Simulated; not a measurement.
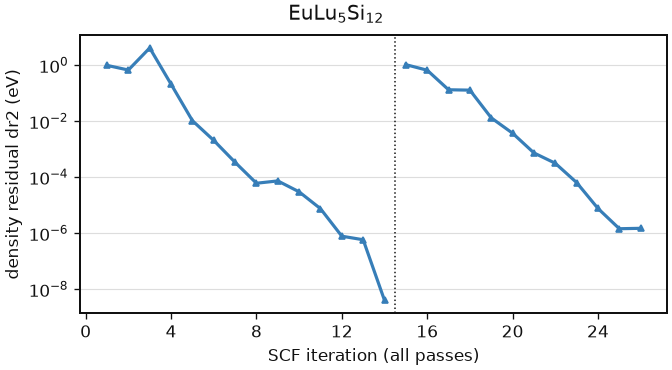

The plot shows the SCF iterations of a calculation: density residual dr2. Each stretch between dotted lines is the SCF of one geometry step of a relaxation. The run starts from the density of an earlier run. dr2 is the charge part; the magnetisation has a residual of its own.

EuLu₅Si₁₂ (18 atoms in the cell); the program, DFT PBE, scalar-relativistic, plane waves, PAW; cutoff 420 eV, 6×6×4 k-mesh, Gaussian smearing of 0.05 eV, collinear spins.

**Did the calculation converge?**

It was still iterating, at step 26, when the time limit ended it. There are 2 passes, of 14 and 12 iterations. In pass 2, the residual goes from 1 at the first step to 1.5 × 10⁻⁶ at the last.

The PBE cell relaxation behind this (18 atoms in its input) was stopped at its time limit after 9.6 min of wall time on 8 threads of Arm Neoverse V2, with a peak memory of 4.4 GiB. The host was shared with other jobs. The program was a development build.
